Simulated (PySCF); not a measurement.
## Run report: CH5GeO4P, NMR shielding calculation

CH5GeO4P, computed with GIAO PBE0/pcSseg-1 NMR shielding, non-relativistic, gas phase (PySCF 2.14.0).

The geometry comes from this level: PBE0-D3(BJ)/def2-SVP. Figures and captions count atoms from 1; the log counts them from 0 in places.

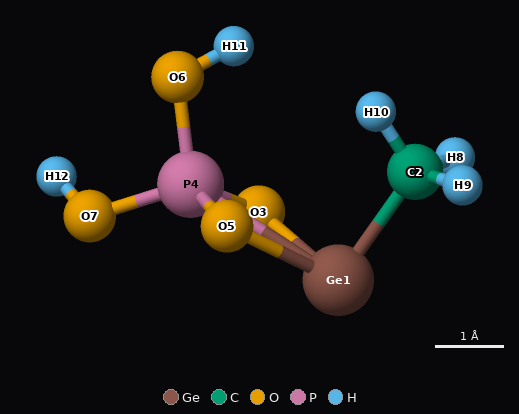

Figure 1. The structure as given in the input (ball-and-stick view, seen at a tilt; atoms are numbered from 1 in the order of the input). Sticks mark near contacts.

Input file
```
{"job": {"kind": "nmr", "xc": "PBE0", "basis": "pcSseg-1"}, "charge": 0, "multiplicity": 1}
Ge     1.202616    -0.090841     1.474304
C      0.601342    -1.894732     0.847545
O     -0.635385     0.783080     0.994756
P     -0.135245     1.182403    -0.405592
O      1.316558     0.692668    -0.455917
O     -1.108127     0.596365    -1.542683
O     -0.190286     2.734348    -0.749528
H     -0.178993    -2.272413     1.529504
H      1.445224    -2.603528     0.876330
H      0.205226    -1.884408    -0.180468
H     -1.422080    -0.289693    -1.316876
H     -1.060453     3.023934    -1.052762
```

The first line tells a small driver script what to run in PySCF; the rest is the geometry in Å.

Launch command:
```bash
OMP_NUM_THREADS=1 python <driver script> task.json out
```

Log
```
coarse grid: 52088 points
cycle   1  E = -2759.1437921259  dE =  6.221e-01  |g| = 1.522e+00  |ddm| = 3.464e+00
cycle   2  E = -2758.7494877895  dE =  3.943e-01  |g| = 2.087e+00  |ddm| = 2.226e+00
cycle   3  E = -2759.4659320042  dE = -7.164e-01  |g| = 2.426e-01  |ddm| = 1.452e+00
cycle   4  E = -2759.4744538598  dE = -8.522e-03  |g| = 1.089e-01  |ddm| = 2.056e-01
cycle   5  E = -2759.4764749292  dE = -2.021e-03  |g| = 1.835e-02  |ddm| = 8.114e-02
cycle   6  E = -2759.4765256079  dE = -5.068e-05  |g| = 6.966e-03  |ddm| = 1.469e-02
cycle   7  E = -2759.4765328347  dE = -7.227e-06  |g| = 2.603e-03  |ddm| = 5.866e-03
final grid: 107864 points
cycle   8  E = -2759.4764972704  dE =  3.334e-06  |g| = 5.026e-03  |ddm| = 4.809e-03
cycle   9  E = -2759.4764828330  dE =  1.444e-05  |g| = 1.021e-02  |ddm| = 9.318e-03
cycle  10  E = -2759.4765018341  dE = -1.900e-05  |g| = 3.386e-04  |ddm| = 6.289e-03
cycle  11  E = -2759.4765018521  dE = -1.796e-08  |g| = 7.335e-05  |ddm| = 2.448e-04
cycle  12  E = -2759.4765018530  dE = -8.940e-10  |g| = 1.022e-05  |ddm| = 4.746e-05
```

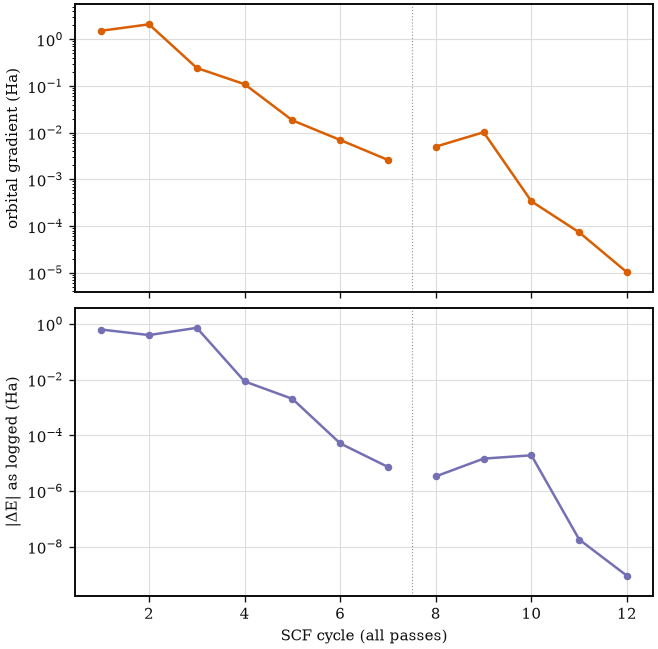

Figure 2. Convergence of the self-consistent field: orbital gradient and size of the energy change against the SCF cycle. The dotted line marks the change from a coarse to the final integration grid. The first 7 cycles use a coarse grid, the final grid takes over at cycle 8, and the field converges after 12 cycles in all.

```
converged SCF energy = -2759.4765018530

GIAO shielding tensors (ppm)
atom      isotropic    diamagn.    paramagn.     s11        s22        s33       span
  0 Ge     983.915    2753.075   -1769.161     97.745    870.180   1983.818   1886.073
  1 C      153.920     254.379    -100.458    131.393    138.921    191.447     60.053
  2 O      160.231     401.642    -241.410     90.083    123.466    267.144    177.061
  3 P      308.681     966.960    -658.279    261.359    294.583    370.101    108.742
  4 O      163.547     400.151    -236.604     99.980    137.153    253.509    153.529
  5 O      200.649     393.453    -192.804    148.936    169.808    283.204    134.268
  6 O      227.177     386.624    -159.447    181.658    197.709    302.165    120.507
  7 H       30.614      30.657      -0.042     27.061     28.801     35.980      8.919
  8 H       30.379      29.751       0.628     27.287     27.787     36.063      8.776
  9 H       30.849      33.854      -3.005     26.808     30.910     34.829      8.021
 10 H       27.631      33.998      -6.367     20.432     24.385     38.077     17.645
 11 H       27.674      28.681      -1.007     19.932     23.014     40.075     20.143
```

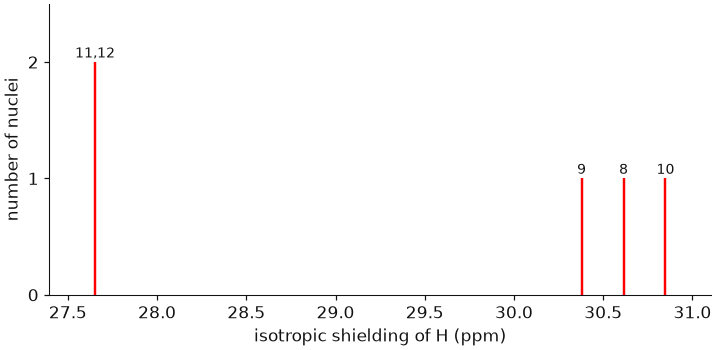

Figure 3. Isotropic shieldings of the hydrogen nuclei in this fixed geometry, labelled by atom number; shielding grows to the right, so chemical shift grows to the left. The least shielded is H11 (27.6 ppm), the most shielded H10 (30.8 ppm).

Key numbers

```tsv
quantity	value
outcome	converged
total energy	−2759.476502 hartree
HOMO	−6.51 eV
LUMO	−0.80 eV
dipole moment	2.93 D
isotropic shielding, Ge	983.9 ppm
isotropic shielding, C	153.9 ppm
isotropic shielding, O	160.2 to 227.2 ppm
isotropic shielding, P	308.7 ppm
isotropic shielding, H	27.6 to 30.8 ppm
hardware	1 CPU thread, shared host
wall time	22 s
peak memory	0.96 GiB
```

Notes

Spin–orbit coupling is left out, which matters for the heavy atoms.

Hardware used: one thread of Intel Xeon 6975P-C. The machine was shared with other jobs.
